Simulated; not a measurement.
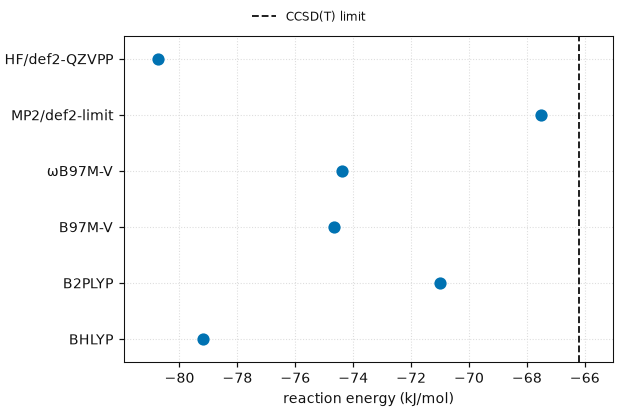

Electronic reaction energy of InSiH₃OClF ([F][In]([Cl])[O][SiH3]) + HCl (Cl) → InCl₂F ([F][In]([Cl])[Cl]) + SiH₄O (O[SiH3]) (SMILES in brackets) at several levels (functionals in def2-TZVPP unless a basis is named), isolated molecules at PBE0-D4 triple-zeta geometries, minima by their frequencies, no zero-point or thermal terms. The line is frozen-core CCSD(T) at the basis limit (MP2 extrapolated from triple and quadruple zeta, plus CCSD(T) less MP2 in a smaller set). B2PLYP holds a correlation term that converges slowly with the basis, so part of the distance to the limit is basis error. No dispersion term is added to B2PLYP and BHLYP. Core potentials past Kr.

Which level comes closest to the line (CCSD(T) limit), and which misses most?

Closest MP2/def2-limit (−67.5 kJ/mol), against −66.2 kJ/mol; farthest HF/def2-QZVPP (−80.8 kJ/mol).

Give the values.

```
         level  kJ/mol  less CCSD(T) limit
 HF/def2-QZVPP   −80.8               −14.6
MP2/def2-limit   −67.5                −1.3
       ωB97M-V   −74.4                −8.2
        B97M-V   −74.7                −8.5
        B2PLYP   −71.0                −4.8
         BHLYP   −79.2               −13.0
 CCSD(T) limit   −66.2                 0.0
```

Known limits of this run: outer-core shells are correlated without core-valence functions, which makes the correlated values less sure; spin-orbit coupling is left out, and with In it can shift these values; one conformer of each flexible molecule.
